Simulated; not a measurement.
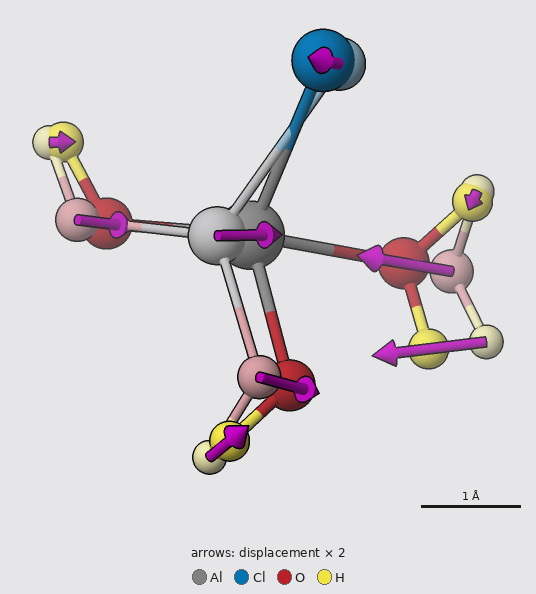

A relaxation of AlH$_{4}$O$_{3}$Cl. The starting structure is drawn faded, the final one solid; purple arrows show the displacements, 2 times their true length. The two geometries are superimposed by the best rigid fit.

A ball-and-stick model, seen from a free direction.

The run was meant to prepare an end point of a later path (reaction) calculation, from a guessed geometry; whether the relaxed structure still is that end point isn't judged here.

Method: RKS PBE0/def2-SVP. Settings: no spin polarisation; force threshold 0.03 eV/Å; at most 50 steps.

Describe the change and its energy.

After 13 accepted moves (15 points after the start) the energy has fallen by 20.3 kcal/mol. Largest force component: 1.2 eV/Å at the start, 0.011 eV/Å at the end. The line search rejected the trial steps at points 5, 11 of the run, counted from 0. An H atom moves most after the best rigid fit: 0.60 Å. Largest moves by element: H 0.60 Å, O 0.57 Å, Al 0.43 Å, Cl 0.25 Å. Some distances before and after: Al–O 2.960 → 1.968 Å, Al–H 3.161 → 2.290 Å, Al–Cl 2.195 → 2.141 Å, Al–O 1.691 → 1.726 Å. New bonds form, among them: Al–O (2.96 → 1.97 Å). Among the angles between lasting bonds that change: O–Al–O 122.8° → 118.0°, H–O–H 103.1° → 107.3°, Cl–Al–O 121.2° → 117.8°. Among other motions, groups turn about Al–O by about 60°. The run took 37 s on 2 threads of Arm Neoverse V1, on a shared host, peak memory 0.2 GiB.

Limits of the set-up: the start holds two separate molecules, 2.6 Å apart at their closest, whose relative position is a soft coordinate and is computed without a dispersion correction.
